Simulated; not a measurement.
```xyz
5
charge 0, multiplicity 1
B    -0.7901   -0.2093   -0.3073
C     0.4707    0.1277    0.1827
F     1.3915   -0.6982    0.7127
H    -1.8646   -0.3892   -0.7423
H     0.7925    1.1690    0.1543
```

Describe the molecule in this file.

Formula CH2BF. The point group is Cs. All atoms lie on one plane. Coordination: 1 B linear; 1 C trigonal planar.

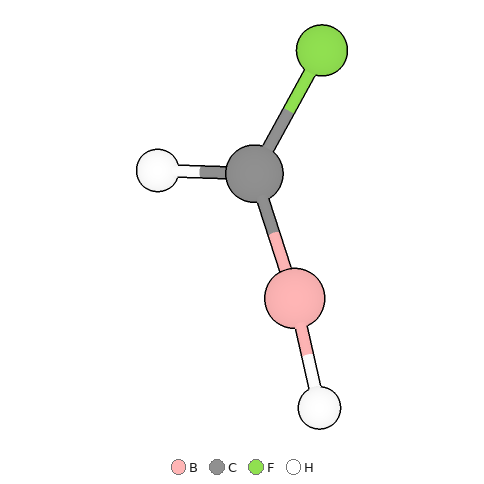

(Drawn from a calculation with the program.)

The CCSD(T)/def2-TZVPP run behind this (5 atoms in its input) took 6.5 s of wall time on 2 threads of Arm Neoverse V1. The host was shared, so the time is rough. The program was a development build.
